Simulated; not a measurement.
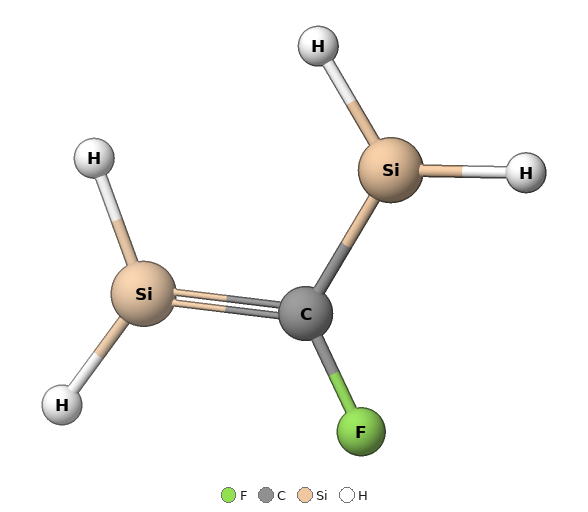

State: charge +1, singlet. The geometry was computed by an optimisation with PBE0-D4/def2-TZVP. No frequency run is at hand to confirm it as a minimum. Properties computed with RKS r2SCAN-D4/def2-TZVPP.

Predict the main results.

The species is CH₄FSi₂⁺ (`FC(=[SiH2])[SiH2+]`).
- dispersion correction: −3.7 kJ/mol

The r2SCAN-D4/def2-TZVPP run behind this (8 atoms in its input) took 4.7 s of wall time on 2 threads of Arm Neoverse V1. The host was shared, and the program was a development build.
